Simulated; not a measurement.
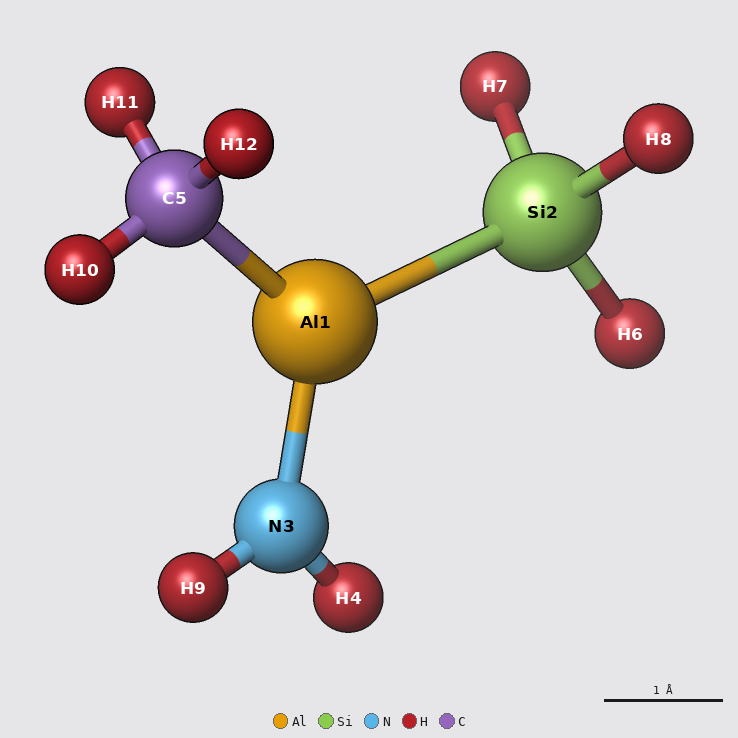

The geometry was computed by an optimisation with PBE0-D4/def2-TZVP.

Give the bond lengths.

| bond | length (Å) |
| --- | --- |
| Al1–Si2 | 2.455 |
| Al1–N3 | 1.771 |
| Al1–C5 | 1.952 |
| Si2–H6 | 1.493 |
| Si2–H7 | 1.493 |
| Si2–H8 | 1.493 |
| N3–H4 | 1.007 |
| N3–H9 | 1.008 |
| C5–H10 | 1.093 |
| C5–H11 | 1.095 |
| C5–H12 | 1.095 |

Time and hardware: the PBE0-D4/def2-TZVP run behind this (12 atoms in its input) needed 1.9 min (wall time) on 4 threads of Intel Xeon at 2.5 GHz. The host was shared with other jobs. The program was a development build.
